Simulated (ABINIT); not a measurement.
# GaI3 (Pm-3m): phonons by linear response

How does GaI3 (Pm-3m) vibrate, and is this structure a minimum?

Calculated with ABINIT 10.8.3; DFT LDA, scalar-relativistic, plane waves, HGH norm-conserving pseudopotentials.

The structure was built from a prototype and need not be the compound's stable phase.

### Step 1. Starting point

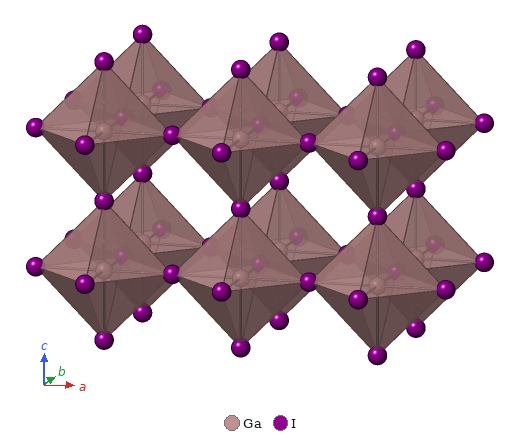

The starting structure, seen slightly off an axis (gallium pink, iodine purple). 2×1×1 cells are drawn. Some periodic images of atoms are drawn too.

### Step 2. A first look

A first run with smearing and empty bands tells whether the crystal has a gap, which decides between fixed occupations and smearing later on.

Contents of probe.abi:

```
# ground state
tolvrs 1.0d-08
prtden 1
prtwf 1

# basis, mesh and filling
ecut 20.0
ixc 7
ngkpt 4 4 4
nshiftk 1
shiftk 0.0 0.0 0.0
istwfk *1
occopt 7
tsmear 0.005
nband 19
nstep 100
diemac 9.0
prtebands 0
prtgsr 0
useylm 1

# cell and atoms
acell 3*1.0 Angstrom
rprim 
    5.4708 0.0 0.0
    0.0 5.4708 0.0
    0.0 0.0 5.4708
ntypat 2
znucl 31 53
natom 4
typat 1 2 2 2
xred 
    0.0 0.0 0.0
    0.5 0.0 0.0
    0.0 0.5 0.0
    0.0 0.0 0.5
pp_dirpath "./pseudo"
pseudos "Ga.hgh, I.hgh"
```

Command:

```sh
$ OMP_NUM_THREADS=1 mpirun -n 4 abinit probe.abi > probe.log
```

Numbers of over 12 decimals in the logs are rounded to 6 here.

probe.abo, the main output file:

```text
[banners, grids, parts of the stress and lines that vanish by symmetry left out]
- input  file    -> probe.abi
- output file    -> probe.abo
- root for input  files -> probei
[...]
Symmetries : space group Pm -3 m (#221); Bravais cP (primitive cubic)
[...]
mpw =        4748          nfft =       91125          nkpt =          10
[...]
== DATASET  1 ==================================================================
[...]
cutoff_energies: {ecut:  20.0, pawecutdg:  -1.0, }
[...]
Exchange-correlation functional for the present dataset will be:
  LDA: Perdew-Wang 92 LSD fit to Ceperley-Alder data - ixc=7
[...]
ETOT  1  -36.868542526070    -3.687E+01 5.051E-02 1.065E+02
 ETOT  2  -36.904541657840    -3.600E-02 4.444E-03 1.744E+01
 ETOT  3  -36.907446238466    -2.905E-03 7.293E-04 1.715E+00
 ETOT  4  -36.907722841265    -2.766E-04 4.164E-04 5.611E-01
 ETOT  5  -36.907762676882    -3.984E-05 1.298E-04 2.044E-03
 ETOT  6  -36.907762919551    -2.427E-07 1.754E-04 4.577E-05
 ETOT  7  -36.907762925228    -5.677E-09 8.635E-05 2.158E-06
 ETOT  8  -36.907762925473    -2.456E-10 1.128E-04 1.660E-08
 ETOT  9  -36.907762925475    -1.677E-12 5.277E-05 1.103E-10
 At SCF step    9       vres2   =  1.10E-10 < tolvrs=  1.00E-08 =>converged.
[...]
sigma(1 1)= -1.31792097E-05  sigma(3 2)=  0.00000000E+00
  sigma(2 2)= -1.31792097E-05  sigma(3 1)=  0.00000000E+00
  sigma(3 3)= -1.31792097E-05  sigma(2 1)=  0.00000000E+00
[...]
convergence: {deltae: -1.677E-12, res2:  1.103E-10, residm:  5.277E-05, diffor: null, }
etotal    :  -3.69077629E+01
[...]
sigma(1 1)= -1.31792097E-05  sigma(3 2)=  0.00000000E+00
  sigma(2 2)= -1.31792097E-05  sigma(3 1)=  0.00000000E+00
  sigma(3 3)= -1.31792097E-05  sigma(2 1)=  0.00000000E+00
[...]
- sigma(1 1)= -3.87745736E-01  sigma(3 2)=  0.00000000E+00
- sigma(2 2)= -3.87745736E-01  sigma(3 1)=  0.00000000E+00
- sigma(3 3)= -3.87745736E-01  sigma(2 1)=  0.00000000E+00
[...]
fcart     -0.0000000000E+00 -0.0000000000E+00 -0.0000000000E+00
           strten     -1.3179209683E-05 -1.3179209683E-05 -1.3179209683E-05
================================================================================

[key lines of the parts left out:]
pressure_GPa:   3.8775E-01
```

Run time: 8.7 s. Hardware: 4 MPI ranks of Arm Neoverse V2, shared host.

Numbers from this step:

- volume per atom: 40.93 Å³
- pressure: 0.3877 GPa
- gap on the k-mesh: 0 eV

No gap opens on this mesh, so smearing is kept; the printed pressure holds the stress of the finite basis too.

### Step 3. Rough relaxation

The typed start is rough, so a first relaxation with smearing and loose thresholds takes it towards rest cheaply.

Contents of prerelax.abi:

```
# relaxation
ionmov 2
optcell 2
dilatmx 1.15
chkdilatmx 0
ntime 40
tolmxf 3.0d-04
tolvrs 1.0d-10
prtwf 0
prtden 0
chksymtnons 0

# basis, mesh and filling
ecut 21.0
ecutsm 3.0
ixc 7
ngkpt 4 4 4
nshiftk 1
shiftk 0.0 0.0 0.0
istwfk *1
occopt 7
tsmear 0.005
nband 19
nstep 100
diemac 1000000.0
prtebands 0
prtgsr 0
useylm 1

# cell and atoms
acell 3*1.0 Angstrom
rprim 
    5.4708 0.0 0.0
    0.0 5.4708 0.0
    0.0 0.0 5.4708
ntypat 2
znucl 31 53
natom 4
typat 1 2 2 2
xred 
    0.0 0.0 0.0
    0.5 0.0 0.0
    0.0 0.5 0.0
    0.0 0.0 0.5
pp_dirpath "./pseudo"
pseudos "Ga.hgh, I.hgh"
```

Command:

```sh
$ OMP_NUM_THREADS=1 mpirun -n 4 abinit prerelax.abi > prerelax.log
```

prerelax.abo, the main output file:

```text
[banners, grids, parts of the stress and lines that vanish by symmetry left out]
- input  file    -> prerelax.abi
- output file    -> prerelax.abo
- root for input  files -> prerelaxi
[...]
Symmetries : space group Pm -3 m (#221); Bravais cP (primitive cubic)
[...]
mpw =        7809          nfft =      125000          nkpt =          10
[...]
== DATASET  1 ==================================================================
[...]
cutoff_energies: {ecut:  21.0, pawecutdg:  -1.0, }
[...]
Exchange-correlation functional for the present dataset will be:
  LDA: Perdew-Wang 92 LSD fit to Ceperley-Alder data - ixc=7
[...]
ETOT  1  -36.862186994877    -3.686E+01 5.376E-02 1.477E+02
 ETOT  2  -36.906807532329    -4.462E-02 4.772E-03 8.256E+00
 ETOT  3  -36.907466339596    -6.588E-04 9.010E-04 1.816E+00
 ETOT  4  -36.907525645146    -5.931E-05 3.346E-04 9.717E-01
[...]
ETOT 10  -36.907787028559     1.279E-13 1.305E-06 7.963E-13
 At SCF step   10       vres2   =  7.96E-13 < tolvrs=  1.00E-10 =>converged.
[...]
sigma(1 1)= -5.53632697E-07  sigma(3 2)=  0.00000000E+00
  sigma(2 2)= -5.53632697E-07  sigma(3 1)=  0.00000000E+00
  sigma(3 3)= -5.53632697E-07  sigma(2 1)=  0.00000000E+00
[...]
convergence: {deltae:  1.279E-13, res2:  7.963E-13, residm:  1.305E-06, diffor: null, }
etotal    :  -3.69077870E+01
[...]
At Broyd/MD step   3, gradients are converged :
[...]
sigma(1 1)= -5.53632697E-07  sigma(3 2)=  0.00000000E+00
  sigma(2 2)= -5.53632697E-07  sigma(3 1)=  0.00000000E+00
  sigma(3 3)= -5.53632697E-07  sigma(2 1)=  0.00000000E+00
[...]
- sigma(1 1)= -1.62884363E-02  sigma(3 2)=  0.00000000E+00
- sigma(2 2)= -1.62884363E-02  sigma(3 1)=  0.00000000E+00
- sigma(3 3)= -1.62884363E-02  sigma(2 1)=  0.00000000E+00
[...]
fcart     -0.0000000000E+00 -0.0000000000E+00 -0.0000000000E+00
           strten     -5.5363269690E-07 -5.5363269690E-07 -5.5363269690E-07
================================================================================

[key lines of the parts left out:]
pressure_GPa:   1.6288E-02
Total energy (etotal) [Ha]= -3.69077870285593E+01
```

Run time: 37 s. Hardware: 4 MPI ranks.

The steps of the relaxation:

```tsv
step	energy less that of the first step (eV)	largest force (eV/Å)	volume (Å³)
1	0.0000	0.0000	163.74
2	-0.0010	0.0000	164.02
3	-0.0060	0.0000	167.10
```

```tsv
conventional cell, symmetrised	before	after	change
a (Å)	5.471	5.508	+0.7 %
b (Å)	5.471	5.508	+0.7 %
c (Å)	5.471	5.508	+0.7 %
volume (Å³/atom)	40.93	41.77	+2.0 %
```

The relaxed structure:

```xyz
4
Lattice="5.5079 0.0000 0.0000 0.0000 5.5079 0.0000 0.0000 0.0000 5.5079" Properties=species:S:1:pos:R:3 pbc="T T T"
Ga    0.0000    0.0000    0.0000
I     2.7540    0.0000    0.0000
I     0.0000    2.7540    0.0000
I     0.0000    0.0000    2.7540
```

Read from the output:

| Quantity | Value |
| --- | --- |
| volume per atom | 41.77 Å³ |
| pressure | 0.01629 GPa |

The volume changes by +2.0 % in this run and stands +2.0 % from the first cell.

### Step 4. Relaxing the cell and atoms

The harmonic expansion needs vanishing forces, and a free crystal bears no stress, so cell and atoms are brought to rest. Stress is more sensitive to the basis than forces are: the last 3 Ha under the cutoff are smoothed with ecutsm, and the cutoff is raised above that of the later runs.

Contents of relax.abi:

```
# relaxation
ionmov 2
optcell 2
dilatmx 1.08
ntime 40
tolmxf 1.0d-05
tolvrs 1.0d-14
prtwf 0
prtden 0
chksymtnons 0

# basis, mesh and filling
ecut 26.0
ecutsm 3.0
ixc 7
ngkpt 6 6 6
nshiftk 1
shiftk 0.0 0.0 0.0
istwfk *1
occopt 7
tsmear 0.01
nband 19
nstep 100
diemac 1000000.0
prtebands 0
prtgsr 0
useylm 1

# cell and atoms
acell 3*1.0 Angstrom
rprim 
    5.507927888 0.0 0.0
    0.0 5.507927888 0.0
    0.0 0.0 5.507927888
ntypat 2
znucl 31 53
natom 4
typat 1 2 2 2
xred 
    0.0 0.0 0.0
    0.5 0.0 0.0
    0.0 0.5 0.0
    0.0 0.0 0.5
pp_dirpath "./pseudo"
pseudos "Ga.hgh, I.hgh"
```

Command:

```sh
$ OMP_NUM_THREADS=1 mpirun -n 4 abinit relax.abi > relax.log
```

relax.abo, the main output file:

```text
[banners, grids, parts of the stress and lines that vanish by symmetry left out]
- input  file    -> relax.abi
- output file    -> relax.abo
- root for input  files -> relaxi
[...]
Symmetries : space group Pm -3 m (#221); Bravais cP (primitive cubic)
[...]
mpw =        9045          nfft =      157464          nkpt =          20
[...]
== DATASET  1 ==================================================================
[...]
cutoff_energies: {ecut:  26.0, pawecutdg:  -1.0, }
[...]
Exchange-correlation functional for the present dataset will be:
  LDA: Perdew-Wang 92 LSD fit to Ceperley-Alder data - ixc=7
[...]
ETOT  1  -36.871470903425    -3.687E+01 5.837E-02 1.831E+02
 ETOT  2  -36.911043711298    -3.957E-02 5.793E-03 5.454E+00
 ETOT  3  -36.911230087749    -1.864E-04 2.041E-03 2.021E+00
 ETOT  4  -36.911250049236    -1.996E-05 1.330E-03 8.689E-01
 ETOT  5  -36.911273238986    -2.319E-05 7.176E-04 4.914E-03
[...]
At SCF step   12       vres2   =  9.60E-15 < tolvrs=  1.00E-14 =>converged.
[...]
sigma(1 1)= -2.35512746E-06  sigma(3 2)=  0.00000000E+00
  sigma(2 2)= -2.35512746E-06  sigma(3 1)=  0.00000000E+00
  sigma(3 3)= -2.35512746E-06  sigma(2 1)=  0.00000000E+00
[...]
convergence: {deltae: -4.334E-13, res2:  9.601E-15, residm:  5.132E-05, diffor: null, }
etotal    :  -3.69112740E+01
[...]
ETOT  1  -36.911274400992    -3.691E+01 3.022E-05 2.239E-03
[...]
At SCF step    9       vres2   =  3.39E-15 < tolvrs=  1.00E-14 =>converged.
[...]
sigma(1 1)= -2.16818516E-06  sigma(3 2)=  0.00000000E+00
  sigma(2 2)= -2.16818516E-06  sigma(3 1)=  0.00000000E+00
  sigma(3 3)= -2.16818516E-06  sigma(2 1)=  0.00000000E+00
[...]
convergence: {deltae: -7.105E-14, res2:  3.387E-15, residm:  2.007E-05, diffor: null, }
etotal    :  -3.69112745E+01
[...]
ETOT  1  -36.911261435197    -3.691E+01 2.071E-05 3.027E-01
[...]
ETOT  9  -36.911277542333     1.606E-12 3.047E-06 4.702E-13
 ETOT 10  -36.911277542333    -2.629E-13 4.433E-06 7.566E-15
 At SCF step   10       vres2   =  7.57E-15 < tolvrs=  1.00E-14 =>converged.
[...]
sigma(1 1)= -9.80192343E-09  sigma(3 2)=  0.00000000E+00
  sigma(2 2)= -9.80192342E-09  sigma(3 1)=  0.00000000E+00
  sigma(3 3)= -9.80192342E-09  sigma(2 1)=  0.00000000E+00
[...]
convergence: {deltae: -2.629E-13, res2:  7.566E-15, residm:  4.433E-06, diffor: null, }
etotal    :  -3.69112775E+01
[...]
At Broyd/MD step   3, gradients are converged :
[...]
sigma(1 1)= -9.80192343E-09  sigma(3 2)=  0.00000000E+00
  sigma(2 2)= -9.80192342E-09  sigma(3 1)=  0.00000000E+00
  sigma(3 3)= -9.80192342E-09  sigma(2 1)=  0.00000000E+00
[...]
- sigma(1 1)= -2.88382544E-04  sigma(3 2)=  0.00000000E+00
- sigma(2 2)= -2.88382543E-04  sigma(3 1)=  0.00000000E+00
- sigma(3 3)= -2.88382543E-04  sigma(2 1)=  0.00000000E+00
[...]
fcart     -0.0000000000E+00 -0.0000000000E+00 -0.0000000000E+00
           strten     -9.8019234266E-09 -9.8019234231E-09 -9.8019234222E-09
================================================================================

[key lines of the parts left out:]
pressure_GPa:   2.8838E-04
Total energy (etotal) [Ha]= -3.69112775423330E+01
```

Elapsed: 80 s, on 4 MPI ranks.

Little changed from the start: no atom moved by 0.005 Å and no cell edge by 0.1 %.

Numbers from this step:

| Quantity | Value |
| --- | --- |
| volume per atom | 41.89 Å³ |
| pressure | 2.88e-4 GPa |

The volume changes by +0.3 % in this run and stands +2.3 % from the first cell.

### Step 5. Ground state

First-order wavefunctions inherit every error of the ground state, hence the very tight tolvrs. Smearing stays on, as the first look found no gap above 0.3 eV.

Contents of gs.abi:

```
# ground state
tolvrs 1.0d-16
prtden 1
prtwf 1

# basis, mesh and filling
ecut 20.0
ixc 7
ngkpt 6 6 6
nshiftk 1
shiftk 0.0 0.0 0.0
istwfk *1
occopt 7
tsmear 0.01
nband 19
nstep 100
diemac 1000000.0
prtebands 0
prtgsr 0
useylm 1

# cell and atoms
acell 3*1.0 Angstrom
rprim 
    5.512842623 0.0 0.0
    0.0 5.512842623 0.0
    0.0 0.0 5.512842623
ntypat 2
znucl 31 53
natom 4
typat 1 2 2 2
xred 
    0.0 0.0 0.0
    0.5 0.0 0.0
    0.0 0.5 0.0
    0.0 0.0 0.5
pp_dirpath "./pseudo"
pseudos "Ga.hgh, I.hgh"
```

Command:

```sh
$ OMP_NUM_THREADS=1 mpirun -n 4 abinit gs.abi > gs.log
```

gs.abo, the main output file:

```text
[banners, grids, parts of the stress and lines that vanish by symmetry left out]
- input  file    -> gs.abi
- output file    -> gs.abo
- root for input  files -> gsi
[...]
Symmetries : space group Pm -3 m (#221); Bravais cP (primitive cubic)
[...]
mpw =        4853          nfft =       91125          nkpt =          20
[...]
== DATASET  1 ==================================================================
[...]
cutoff_energies: {ecut:  20.0, pawecutdg:  -1.0, }
[...]
Exchange-correlation functional for the present dataset will be:
  LDA: Perdew-Wang 92 LSD fit to Ceperley-Alder data - ixc=7
[...]
ETOT  1  -36.870904132748    -3.687E+01 5.767E-02 1.074E+02
 ETOT  2  -36.909698222496    -3.879E-02 1.462E-02 3.240E+00
 ETOT  3  -36.909888384173    -1.902E-04 2.813E-03 1.191E+00
 ETOT  4  -36.909908689681    -2.031E-05 1.357E-03 5.115E-01
 ETOT  5  -36.909932305415    -2.362E-05 1.202E-03 2.917E-03
[...]
ETOT 13  -36.909933026325    -6.750E-13 1.597E-05 2.731E-16
 ETOT 14  -36.909933026326    -4.974E-13 3.048E-05 1.044E-19
 At SCF step   14       vres2   =  1.04E-19 < tolvrs=  1.00E-16 =>converged.
[...]
sigma(1 1)=  5.88663779E-06  sigma(3 2)=  0.00000000E+00
  sigma(2 2)=  5.88663779E-06  sigma(3 1)=  0.00000000E+00
  sigma(3 3)=  5.88663779E-06  sigma(2 1)=  0.00000000E+00
[...]
convergence: {deltae: -4.974E-13, res2:  1.044E-19, residm:  3.048E-05, diffor: null, }
etotal    :  -3.69099330E+01
[...]
sigma(1 1)=  5.88663779E-06  sigma(3 2)=  0.00000000E+00
  sigma(2 2)=  5.88663779E-06  sigma(3 1)=  0.00000000E+00
  sigma(3 3)=  5.88663779E-06  sigma(2 1)=  0.00000000E+00
[...]
- sigma(1 1)=  1.73190863E-01  sigma(3 2)=  0.00000000E+00
- sigma(2 2)=  1.73190863E-01  sigma(3 1)=  0.00000000E+00
- sigma(3 3)=  1.73190863E-01  sigma(2 1)=  0.00000000E+00
[...]
fcart     -0.0000000000E+00 -0.0000000000E+00 -0.0000000000E+00
           strten      5.8866377861E-06  5.8866377861E-06  5.8866377861E-06
================================================================================

[key lines of the parts left out:]
pressure_GPa:  -1.7319E-01
```

Run time: 20 s. Hardware: 4 MPI ranks.

Read from the output:

* pressure: -0.1732 GPa

The cell stands at -0.17 GPa: the relaxation ran with a smoothed and higher cutoff, and the difference is a stress of the finite basis.

(Part 1 of 4 ends here.)

[Host names and launcher messages were left out of these logs when they were recorded.]

[Logs are printed without paths, hosts, clocks, repeated set-up lines and the standing remarks that a program may print on its own settings, such as how far it seeks lower states.]

[Hosts, paths, dates, database ids (printed as entryN), source tags and the programs' standing remarks are cut or masked in the printed files.]
